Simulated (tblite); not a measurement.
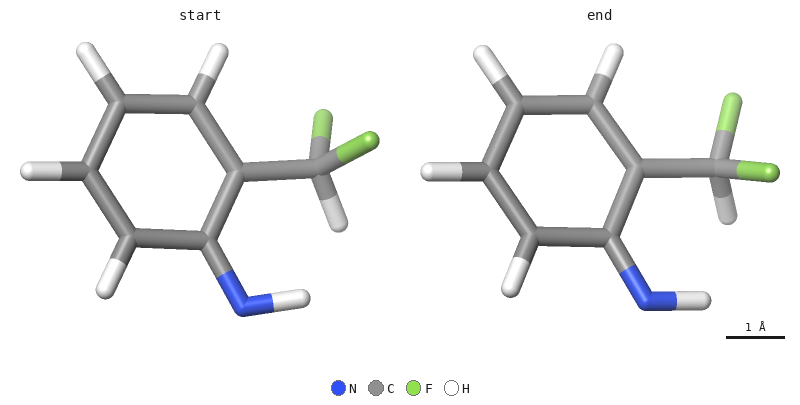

The structure of C$_{7}$H$_{6}$F$_{2}$N (multiplicity 2) before (left) and after (right) a relaxation, at one scale.

A stick model, seen at a tilt.

The calculation used tblite, GFN2-xTB geometry optimisation, gas phase. 

**What changed between the two?**

An F atom moves most after the best rigid fit: 0.57 Å. By element the largest moves are F 0.57 Å, H 0.42 Å, N 0.18 Å, C 0.10 Å. Near-neighbour distances that change, for instance: C–C 1.413 → 1.373 Å, C–F 1.386 → 1.353 Å, C–C 1.413 → 1.446 Å, C–N 1.332 → 1.301 Å. Among the angles between lasting bonds that change: C–N–H 109.5° → 115.6°, C–C–C 122.5° → 118.7°, C–C–C 117.3° → 120.8°. Groups turn about C–C by about 30°. Over 87 geometry steps the energy falls by 16.6 kJ/mol. The run took 0.45 s on 1 thread of Arm Neoverse V2 (shared host).
